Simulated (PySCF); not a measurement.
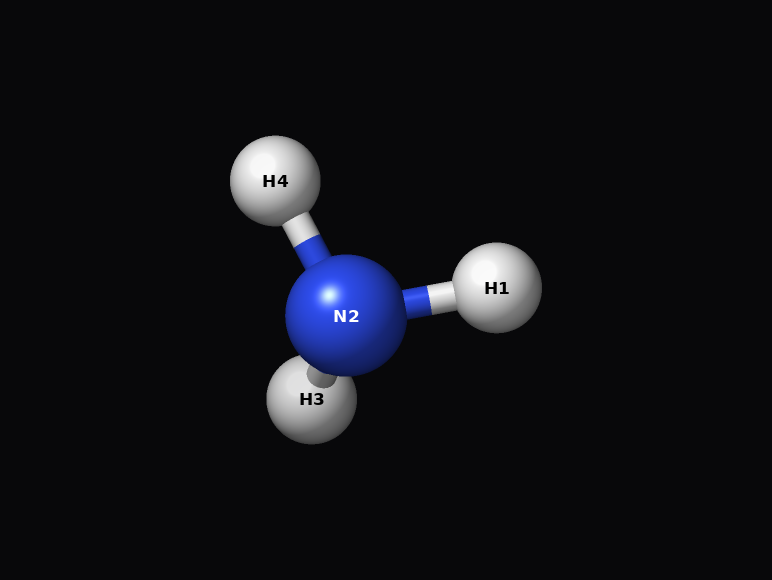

The atoms are numbered. Computed geometry: PBE0-D4/def2-TZVP optimisation. No frequency run is at hand to confirm it as a minimum.

Give the bond lengths.

| bond | length (Å) |
| --- | --- |
| H1–N2 | 1.013 |
| N2–H3 | 1.012 |
| N2–H4 | 1.013 |

A run of the PBE0-D4/def2-TZVP relaxation behind this (4 atoms in its input) took 3.7 s of wall time on 4 threads of Intel Xeon Platinum 8259CL. The host was shared, so the time is rough.
